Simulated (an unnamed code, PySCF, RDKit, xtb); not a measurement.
# Solving CH2AlBr2F, step by step

Task: start from the formula CH2AlBr2F, draw up candidate structures, narrow them down in stages, and characterise the one that lies lowest at 298.15 K.

Plan: many cheap relaxations first (GFN2-xTB), then density-functional screening, relaxation at BLYP-D3(BJ)/def2-SVP, vibrations and a final energy. The numbers are computed, not measured.

7 further runs of the same task are left out: 7 set aside as unsound or not needed.

### 1 Drawing up candidates

A program enumerates the bonding patterns with one Lewis structure each (two rings at most, one unusual centre or charged pair), with their diastereomers. O–O, O–halogen and N–halogen bonds and N–N–N chains are not drawn. That gives 6 candidates.

```csv
label,SMILES,spin
c590,[F][Al]([Br])[CH2]Br,singlet
c711,F[C]([AlH2])(Br)Br,singlet
c745,F[CH2][Al]([Br])[Br],singlet
c759,[F][AlH][CH](Br)Br,singlet
c882,F[C@H](Br)[AlH][Br],singlet
c983,[CH2+][Al-]([F])([Br])[Br],singlet
```

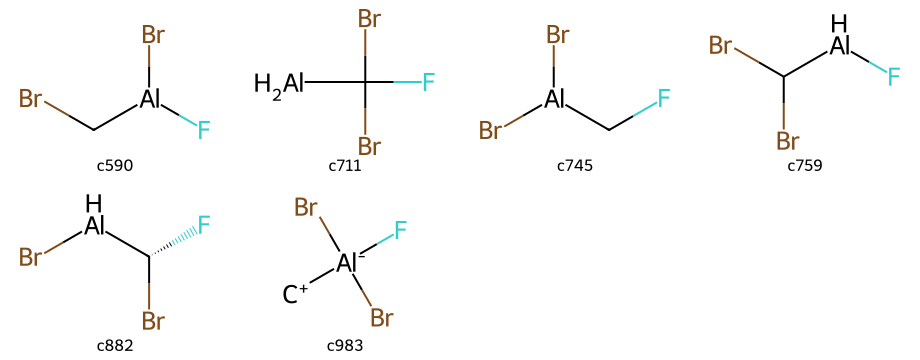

Structural formulas of the candidates.

Candidates are built by distance geometry, with a force field where one applies, in up to four conformers (letters a to d). 10 starts with atoms placed at random are added, to find patterns that the rules miss.

### 2 First filter: tight binding

All 19 starts are relaxed the same way. One of them, c759b (enumerated, embedded by distance geometry and UFF), in full:

File start.xyz:

```xyz
7
c759b
C      0.271974    -1.963414     0.466784
Al     0.666644    -0.078318     1.128654
Br     1.854605    -2.665007    -0.317993
Br    -0.156292    -2.995898     2.011830
F     -0.489455     0.725233     2.216107
H      1.381967     0.891022     0.027637
H     -0.542148    -1.990601    -0.264148
```

Started as:

```bash
$ xtb start.xyz --gfn 2 --opt
```

The log of the run (excerpt; [...] marks lines left out):

```text
* xtb version 6.7.1
[...]
          :  # basis functions                  40          :
[...]
          :  # electrons                        30          :
[...]
          :  Hamiltonian                  GFN2-xTB          :
[...]
          :  net charge                          0          :
          :  unpaired electrons                  0          :
[...]
   *** convergence criteria satisfied after 16 iterations ***
[...]
   *** GEOMETRY OPTIMIZATION CONVERGED AFTER 29 ITERATIONS ***
[...]
   *** convergence criteria satisfied after 3 iterations ***
[...]
         ::                     SUMMARY                     ::
         :::::::::::::::::::::::::::::::::::::::::::::::::::::
         :: total energy             -17.210704148433 Eh    ::
         :: gradient norm              0.000065142418 Eh/a0 ::
         :: HOMO-LUMO gap              3.249029143451 eV    ::
         ::.................................................::
         :: SCC energy               -17.268538825378 Eh    ::
         :: -> isotropic ES            0.045762315258 Eh    ::
         :: -> anisotropic ES          0.002231439577 Eh    ::
         :: -> anisotropic XC         -0.011919458153 Eh    ::
         :: -> dispersion             -0.005628687372 Eh    ::
         :: repulsion energy           0.057834676945 Eh    ::
         :: add. restraining           0.000000000000 Eh    ::
         :: total charge              -0.000000000000 e     ::
         :::::::::::::::::::::::::::::::::::::::::::::::::::::
[...]
        15        2.0000           -0.4262393             -11.5986 (HOMO)
        16                         -0.3068397              -8.3495 (LUMO)
[...]
          | TOTAL ENERGY              -17.210704148433 Eh   |
          | GRADIENT NORM               0.000065142418 Eh/α |
          | HOMO-LUMO GAP               3.249029143451 eV   |
           -------------------------------------------------
[...]
```

### 3 The minima found

19 of the 19 relaxations converged; 5 ended on a minimum already found. 14 distinct structures remain:

```csv
label,start,SMILES after,spin,energy (kcal/mol),note
c983a,drawn,[F][Al]1([Br])[CH2][Br]1 ‡,singlet,0.0,bonds changed
c590b,drawn,[F][Al]([Br])[CH2]Br,singlet,4.8,
c745a,drawn,[Br][Al]1([Br])[CH2][F]1 ‡,singlet,18.8,bonds changed
c759b,drawn and random,[F][AlH]1[Br][CH]1[Br] ‡,singlet,39.4,bonds changed
c188,random,[F][AlH]12[Br][CH]1[Br]2 ‡,singlet,45.0,
c882a,drawn,[F][CH]1[Br][AlH]1[Br] ‡,singlet,53.4,bonds changed
c882b,drawn and random,[F][CH]1[Br][AlH]1[Br] ‡,singlet,54.4,bonds changed
c332,random,[Br][CH]1[F][AlH]1[Br] ‡,singlet,57.1,
c557,random,[F][Al]([BrH])[CH][Br] ‡,singlet,84.3,
c711a,drawn,[F][C]([Br])[AlH2][Br] ‡,singlet,94.7,bonds changed
c784,random,[F][AlH]([BrH])[C][Br] ‡,singlet,114.9,
c358,random,[BrH].[F][CH]1[Al][Br]1 ‡,singlet,139.0,fell apart
c767,random,[BrH].[F][CH]1[Al][Br]1 ‡,singlet,139.7,fell apart
c128,random,[F][C][AlH]([Br])[BrH] ‡,singlet,139.7,
```

‡ marks the bonded skeleton alone, with all bonds drawn single: no Lewis structure was assigned that passes a check against the bond lengths.

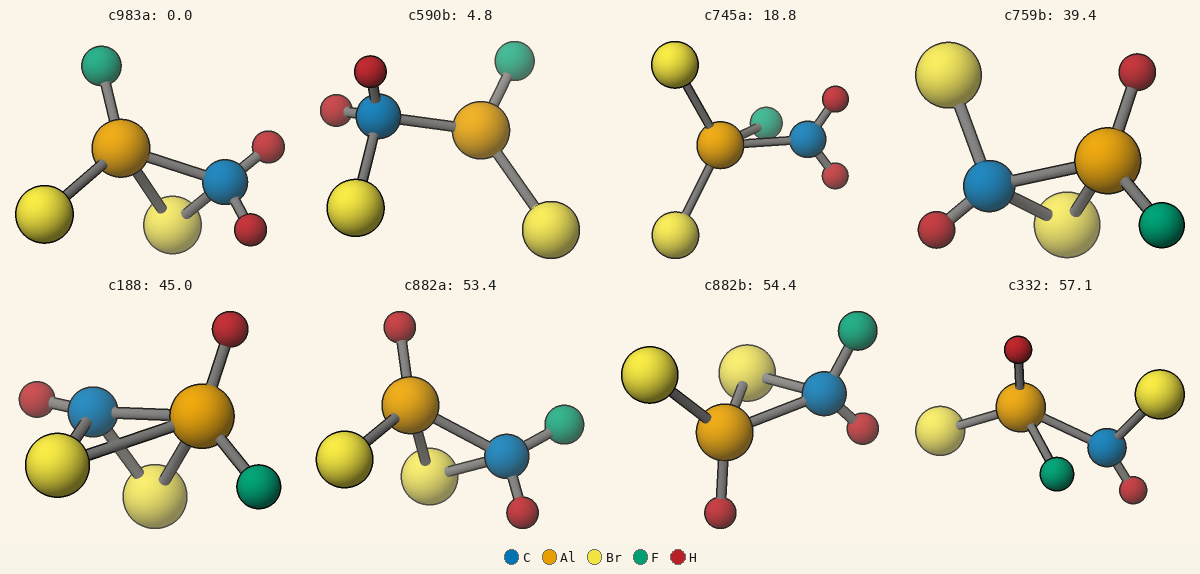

The 8 lowest minima that did not fall apart, with their GFN2-xTB energies in kcal/mol.

### 4 Single points on the low minima

A choice of the minima (the low ones first, few conformers of a pattern, up to a cap) and the lowest that fell apart get a single point at r2SCAN-D4/def2-SVP on the tight-binding geometry, and one at HF/STO-3G for comparison. The lowest singlets are also tried as triplets at the same geometry (label ending in t). The first, c983a:

File input.yaml:

```yaml
crystal:
  periodic: [false, false, false]
  atoms:
    - {symbol: C, position_ang: [-0.672098, 0.543164, 0.998946]}
    - {symbol: Al, position_ang: [0.644583, -0.619493, 1.943169]}
    - {symbol: Br, position_ang: [-1.765888, -1.124048, 1.428464]}
    - {symbol: Br, position_ang: [2.030291, -1.910301, 0.748647]}
    - {symbol: F, position_ang: [0.770439, -0.382848, 3.562854]}
    - {symbol: H, position_ang: [-0.761375, 0.656635, -0.080241]}
    - {symbol: H, position_ang: [-1.209134, 1.353622, 1.490288]}
basis:
  gaussian:
    orbitals: def2-SVP
hamiltonian:
  xc: r2scan
  dispersion: d4
scf:
  lower_state_search: off
```

Started as:

```bash
$ dft run input.yaml --threads 2 --pin off --max-ram 4350MiB --events-out events.jsonl --progress --plain --runs-dir runs
```

The log of the run (excerpt; [...] marks lines left out):

```text
Warning: RAYON_NUM_THREADS=2 ignored (pool sized by the plan → 2); use --threads N
Functional definition: r2SCAN
  name "r2SCAN"
[...]
1305 factors; their error is unknown
[...]
mean field -150455.33450109 eV, -5529.1315606266 hartree, gradient 3.7e-6 eV, S^2 0.000000; 0 other end points of the search recorded, 0 dependent functions left out
reference -150455.33451136 eV, -5529.1315610038 hartree; 50, 50 occupied and 70, 70 virtual orbitals, 1305 factors
Total energy: -150455.38122571 eV, -5529.1332777245 hartree
Checks for a lower state left out: stability, starts, cluster_reference, orbital_swaps, neighbouring_geometries, increment
```

Wall time 2.3 s (2 threads of Arm Neoverse V1, shared host).

Relative energies in kcal/mol, each column from its lowest structure that stays in one piece:

```csv
label,SMILES,spin,GFN2-xTB,HF/STO-3G,r2SCAN-D4/def2-SVP
c983a,[F][Al]1([Br])[CH2][Br]1 ‡,singlet,0.0,9.2,0.0
c590b,[F][Al]([Br])[CH2]Br,singlet,4.8,8.8,3.8
c745a,[Br][Al]1([Br])[CH2][F]1 ‡,singlet,18.8,0.0,17.2
c759b,[F][AlH]1[Br][CH]1[Br] ‡,singlet,39.4,74.3,59.6
c983at,[F][Al]1([Br])[CH2][Br]1 ‡,triplet,–,–,103.6
c590bt,[F][Al]([Br])[CH2]Br,triplet,–,–,116.2
c358,[BrH].[F][CH]1[Al][Br]1 ‡,singlet,139.0,134.9,125.2
c745at,[Br][Al]1([Br])[CH2][F]1 ‡,triplet,–,–,142.6
```

‡ marks the bonded skeleton alone, with all bonds drawn single: no Lewis structure was assigned that passes a check against the bond lengths.

### 5 Patterns that tight binding lost

Some ordinary bonding patterns rearranged or fell apart under GFN2-xTB. Their starts are relaxed at r2SCAN-D4/def2-SVP instead (label ending in r). The first, c745ar:

File input.yaml:

```yaml
crystal:
  periodic: [false, false, false]
  atoms:
    - {symbol: C, position_ang: [0.058437, -0.557120, -1.571878]}
    - {symbol: Al, position_ang: [-0.385159, -0.687823, 0.362326]}
    - {symbol: Br, position_ang: [-2.532727, 0.128728, 1.105942]}
    - {symbol: Br, position_ang: [1.127734, -1.638596, 1.882527]}
    - {symbol: F, position_ang: [0.060864, 0.744135, -2.001937]}
    - {symbol: H, position_ang: [1.094788, -1.002802, -1.717986]}
    - {symbol: H, position_ang: [-0.692451, -1.127573, -2.166046]}
basis:
  gaussian:
    orbitals: def2-SVP
hamiltonian:
  xc: r2scan
  dispersion: d4
scf:
  lower_state_search: off
relax:
  f_tol: 0.01
```

Started as:

```bash
$ dft run input.yaml --threads 2 --pin off --max-ram 4350MiB --events-out events.jsonl --progress --plain --runs-dir runs
```

The log of the run (excerpt; [...] marks lines left out):

```text
Warning: RAYON_NUM_THREADS=2 ignored (pool sized by the plan → 2); use --threads N
[...]
[... 2 set-up lines as earlier in the session ...]
[...]
1305 factors; their error is unknown
[...]
mean field -150454.27745446 eV, -5529.0927148792 hartree, gradient 1.7e-6 eV, S^2 0.000000; 0 other end points of the search recorded, 0 dependent functions left out
[...]
reference -150454.27746381 eV, -5529.0927152230 hartree; 50, 50 occupied and 70, 70 virtual orbitals, 1305 factors
[...]
Atom 3 at     0.664356    -2.135249     1.670829 Å, force     0.000284    -0.002275     0.000798 eV/Å
Atom 4 at    -0.655155     0.413426    -2.208065 Å, force    -0.000226    -0.001114     0.000073 eV/Å
Atom 5 at     1.163716    -0.309300    -1.628494 Å, force    -0.000540     0.000663     0.001063 eV/Å
Atom 6 at    -0.049331    -1.527380    -2.028850 Å, force     0.000292     0.000150     0.000220 eV/Å
Dipole moment:     0.225039    -0.186839    -0.115241 e Å
Checks for a lower state left out: stability, starts, cluster_reference, orbital_swaps, neighbouring_geometries, increment
```

Wall time 49 s (2 threads of Arm Neoverse V1, shared host).

Energies at r2SCAN-D4/def2-SVP after that relaxation, from the lowest structure of the screen (which was not relaxed at this level):

```csv
label,SMILES,spin,energy (kcal/mol)
c745ar,F[CH2][Al]([Br])[Br],singlet,17.2
```

### 6 Refinement at BLYP-D3(BJ)/def2-SVP

4 candidates are relaxed at BLYP-D3(BJ)/def2-SVP (chosen among the lowest in one piece). The first, c983a:

File input.yaml:

```yaml
crystal:
  periodic: [false, false, false]
  atoms:
    - {symbol: C, position_ang: [-0.672098, 0.543164, 0.998946]}
    - {symbol: Al, position_ang: [0.644583, -0.619493, 1.943169]}
    - {symbol: Br, position_ang: [-1.765888, -1.124048, 1.428464]}
    - {symbol: Br, position_ang: [2.030291, -1.910301, 0.748647]}
    - {symbol: F, position_ang: [0.770439, -0.382848, 3.562854]}
    - {symbol: H, position_ang: [-0.761375, 0.656635, -0.080241]}
    - {symbol: H, position_ang: [-1.209134, 1.353622, 1.490288]}
basis:
  gaussian:
    orbitals: def2-SVP
hamiltonian:
  xc: {name: BLYP}
  dispersion: d3bj
scf:
  lower_state_search: "off"
relax:
  f_tol: 0.003
```

Started as:

```bash
$ dft run input.yaml --threads 2 --pin off --max-ram 4350MiB --events-out events.jsonl --progress --plain --runs-dir runs
```

The log of the run (excerpt; [...] marks lines left out):

```text
Warning: RAYON_NUM_THREADS=2 ignored (pool sized by the plan → 2); use --threads N
[...]
Functional definition: BLYP
  name "BLYP"
[...]
1305 factors; their error is unknown
[...]
mean field -150458.50067901 eV, -5529.2479155191 hartree, gradient 5.4e-6 eV, S^2 0.000000; 0 other end points of the search recorded, 0 dependent functions left out
[...]
reference -150458.50103439 eV, -5529.2479285789 hartree; 50, 50 occupied and 70, 70 virtual orbitals, 1305 factors
[...]
Atom 3 at     2.085926    -1.889493     0.774485 Å, force    -0.000235    -0.000272     0.000893 eV/Å
Atom 4 at     0.875710    -0.381904     3.574066 Å, force    -0.000596    -0.000085    -0.002229 eV/Å
Atom 5 at    -0.701528     0.619470    -0.076365 Å, force    -0.000247     0.000972     0.000331 eV/Å
Atom 6 at    -1.193183     1.347094     1.522827 Å, force    -0.000029    -0.000094     0.001117 eV/Å
Dipole moment:    -0.252383     0.345036    -0.303287 e Å
Checks for a lower state left out: stability, starts, cluster_reference, orbital_swaps, neighbouring_geometries, increment
```

It took 19 s on 2 threads of Arm Neoverse V1, shared host.

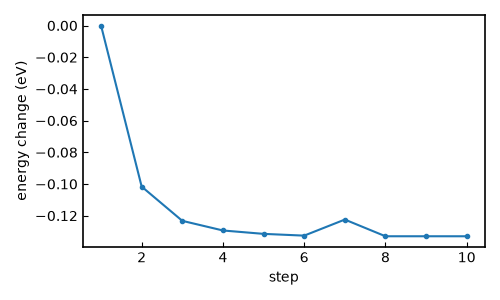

Energy along the run, all evaluated steps.

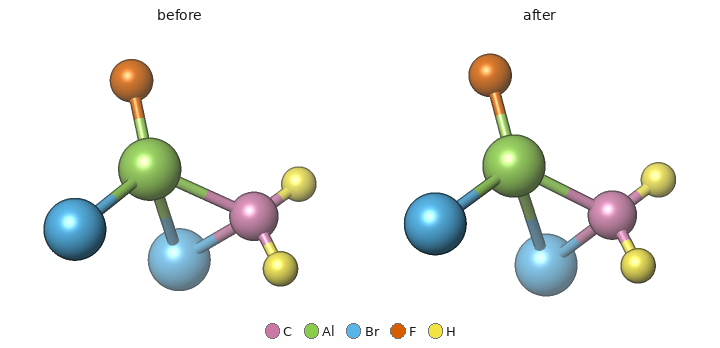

Before and after, at one scale.

After the run. Bond lengths: C1–Al2 1.950 Å, C1–Br3 2.066 Å, Al2–Br4 2.263 Å, Al2–F5 1.676 Å, C1–H6 1.103 Å, C1–H7 1.104 Å. Angles: C1–Al2–Br4 121.8°, C1–Al2–F5 119.4°, Br4–Al2–F5 118.7°, Al2–C1–Br3 86.5°, Al2–C1–H6 120.9°, Al2–C1–H7 120.8°, Br3–C1–H6 105.1°, Br3–C1–H7 105.2°, H6–C1–H7 111.5°.

### 7 After refinement

```csv
label,spin,r2SCAN-D4/def2-SVP (kcal/mol),"BLYP-D3(BJ)/def2-SVP, relaxed (kcal/mol)",time
c983a,singlet,0.0,0.0,19 s
c590b,singlet,3.8,3.0,13 s
c745a,singlet,17.2,18.4,17 s
c745ar,singlet,17.2,18.7,9 s
```

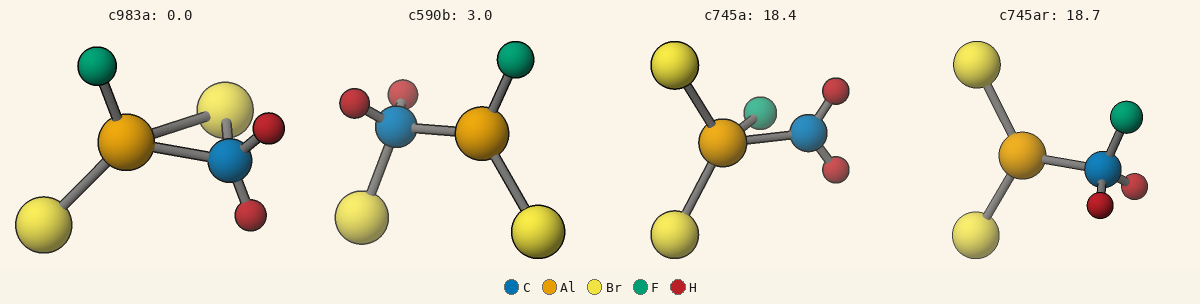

The relaxed structures, with energies at BLYP-D3(BJ)/def2-SVP in kcal/mol.

### 8 Harmonic analysis of the finalists

The lowest few in one piece go on as finalists (c745ar drops out). Harmonic vibrations at BLYP-D3(BJ)/def2-SVP test each finalist and give the zero-point energy and the thermal terms. The first, c983a:

File input.yaml:

```yaml
crystal:
  periodic: [false, false, false]
  atoms:
    - symbol: C
      position_ang: [-0.714528, 0.489804, 1.018993]
    - symbol: Al
      position_ang: [0.660895, -0.557108, 1.920700]
    - symbol: Br
      position_ang: [-1.976473, -1.111132, 1.357421]
    - symbol: Br
      position_ang: [2.085926, -1.889493, 0.774485]
    - symbol: F
      position_ang: [0.875710, -0.381904, 3.574066]
    - symbol: H
      position_ang: [-0.701528, 0.619470, -0.076365]
    - symbol: H
      position_ang: [-1.193183, 1.347094, 1.522827]
basis:
  gaussian: {orbitals: def2-SVP}
total_charge: 0
phonons: {}
hamiltonian: {xc: {name: BLYP}, dispersion: d3bj}
scf: {lower_state_search: "off"}
```

Started as:

```bash
$ dft run input.yaml --threads 2 --pin off --max-ram 4350MiB --events-out events.jsonl --progress --plain --runs-dir runs
```

The log of the run (excerpt; [...] marks lines left out):

```text
Warning: RAYON_NUM_THREADS=2 ignored (pool sized by the plan → 2); use --threads N
[... 2 set-up lines as earlier in the session ...]
[...]
1305 factors; their error is unknown
[...]
mean field -150458.64899578 eV, -5529.2533660597 hartree, gradient 3.8e-6 eV, S^2 0.000000; 0 other end points of the search recorded, 0 dependent functions left out
[...]
reference -150458.64935615 eV, -5529.2533793032 hartree; 50, 50 occupied and 70, 70 virtual orbitals, 1305 factors
[...]
Atom 5 at    -0.701528     0.619470    -0.076365 Å, force    -0.000378     0.001142     0.000313 eV/Å
Atom 6 at    -1.193183     1.347094     1.522827 Å, force    -0.000070     0.000024     0.000956 eV/Å
Dipole moment:    -0.252382     0.345036    -0.303287 e Å
Vibrations: 50.27 76.01 142.10 188.80 204.87 374.22 453.72 625.09 670.50 859.25 943.73 1027.52 1345.02 3035.73 3124.02 cm⁻¹, zero-point energy 0.813390 eV
Checks for a lower state left out: stability, starts, cluster_reference, orbital_swaps, neighbouring_geometries, increment
```

Run time: 62 s. Hardware: 2 threads of Arm Neoverse V1, shared host.

### 9 c590b is a saddle point: moving off it

The lowest mode of c590b is imaginary, 23i cm⁻¹. The structure is pushed 0.25 Å along it and relaxed again.

File input.yaml:

```yaml
crystal:
  periodic: [false, false, false]
  atoms:
    - {symbol: C, position_ang: [-1.051683, -1.272232, 2.390894]}
    - {symbol: Al, position_ang: [-0.510750, -0.516597, 0.654084]}
    - {symbol: Br, position_ang: [-0.434705, -1.637996, -1.300392]}
    - {symbol: Br, position_ang: [-1.287154, -3.258616, 2.321154]}
    - {symbol: F, position_ang: [-0.081255, 1.104827, 0.630698]}
    - {symbol: H, position_ang: [-0.297503, -1.071590, 3.185901]}
    - {symbol: H, position_ang: [-2.019359, -0.854452, 2.739542]}
basis:
  gaussian: {orbitals: def2-SVP}
hamiltonian: {xc: {name: BLYP}, dispersion: d3bj}
relax: {f_tol: 0.003}
scf: {lower_state_search: "off"}
```

Started as:

```bash
$ dft run input.yaml --threads 2 --pin off --max-ram 4350MiB --events-out events.jsonl --progress --plain --runs-dir runs
```

The log of the run (excerpt; [...] marks lines left out):

```text
Warning: RAYON_NUM_THREADS=2 ignored (pool sized by the plan → 2); use --threads N
[...]
[... 2 set-up lines as earlier in the session ...]
[...]
1305 factors; their error is unknown
[...]
mean field -150458.53139580 eV, -5529.2490443402 hartree, gradient 1.7e-6 eV, S^2 0.000000; 0 other end points of the search recorded, 0 dependent functions left out
[...]
reference -150458.53175763 eV, -5529.2490576373 hartree; 50, 50 occupied and 70, 70 virtual orbitals, 1305 factors
[...]
Atom 3 at    -0.149955    -2.812915     2.371588 Å, force    -0.000347     0.000277     0.000140 eV/Å
Atom 4 at     0.950346     0.313923     0.761976 Å, force     0.000534     0.000336    -0.000414 eV/Å
Atom 5 at    -1.072649    -0.592081     3.320081 Å, force    -0.000261    -0.000208     0.000287 eV/Å
Atom 6 at    -2.362644    -1.478065     2.382147 Å, force     0.000020    -0.000185     0.000314 eV/Å
Dipole moment:    -0.344485    -0.040788     0.392822 e Å
Checks for a lower state left out: stability, starts, cluster_reference, orbital_swaps, neighbouring_geometries, increment
```

Wall time 45 s (2 threads of Arm Neoverse V1, shared host).

The energy changes by -2.97 kcal/mol.

### 10 Zero-point energy and free-energy terms

At 298.15 K and 1 atm, ideal gas, rigid rotor and harmonic oscillator:

```csv
label,SMILES,spin,point group,lowest mode (cm⁻¹),zero-point (kcal/mol),G − E (kcal/mol)
c983a,[F][Al]1([Br])[CH2][Br]1 ‡,singlet,C1,50,18.8,-3.7
c745a,[Br][Al]1([Br])[CH2][F]1 ‡,singlet,Cs,95,18.8,-2.9
```

Chiral structures get −RT ln 2 for their mirror image.

‡ marks the bonded skeleton alone, with all bonds drawn single: no Lewis structure was assigned that passes a check against the bond lengths.

### 11 Energies at the top level

Each finalist gets a single point at CCSD(T)/def2-SVP + MP2/def2-TZVPP - MP2/def2-SVP.

c983a, CCSD(T)/def2-SVP:

File input.yaml:

```yaml
crystal:
  periodic: [false, false, false]
  atoms:
    - symbol: C
      position_ang: [-0.714528, 0.489804, 1.018993]
    - symbol: Al
      position_ang: [0.660895, -0.557108, 1.920700]
    - symbol: Br
      position_ang: [-1.976473, -1.111132, 1.357421]
    - symbol: Br
      position_ang: [2.085926, -1.889493, 0.774485]
    - symbol: F
      position_ang: [0.875710, -0.381904, 3.574066]
    - symbol: H
      position_ang: [-0.701528, 0.619470, -0.076365]
    - symbol: H
      position_ang: [-1.193183, 1.347094, 1.522827]
basis:
  gaussian:
    orbitals: def2-SVP
correlation:
  method: ccsd_t
  frozen_orbitals: {F: 1, H: 0, Br: 9, Al: 5, C: 1}
```

Started as:

```bash
$ dft run input.yaml --threads 2 --pin off --max-ram 4350MiB --events-out events.jsonl --progress --plain --runs-dir runs
```

The log of the run (excerpt; [...] marks lines left out):

```text
Warning: RAYON_NUM_THREADS=2 ignored (pool sized by the plan → 2); use --threads N
Functional definition: HF
  name "HF"
[...]
1143 factors; integrals over basis functions are off by at most 1.2e-3 eV
[...]
mean field -150330.96453726 eV, -5524.5610487566 hartree, gradient 7.7e-6 eV, S^2 0.000000; 0 other end points of the search recorded, 0 dependent functions left out
25 core orbitals not correlated: weight in the atoms' cores, before any rotation towards them, 1.000 or more for the frozen orbitals, at most 0.000 for the correlated occupied ones
reference -150330.96453726 eV, -5524.5610487566 hartree; 25, 25 occupied and 70, 70 virtual orbitals, 1143 factors
second order -22.92066942 eV of doubles, -0.00000000 eV of singles
cycle   1  -22.88931943 eV  change    3.1e-2 eV  update   1.0e-1
[...]
cycle   9  -23.44676249 eV  change   -4.0e-5 eV  update   2.7e-5
perturbative correction -0.54000075 eV, -0.0198446615 hartree
Total energy: -150354.95130049 eV, -5525.4425460466 hartree
```

It took 22 s on 2 threads of Arm Neoverse V1, shared host.

[end of part 1 of 2]
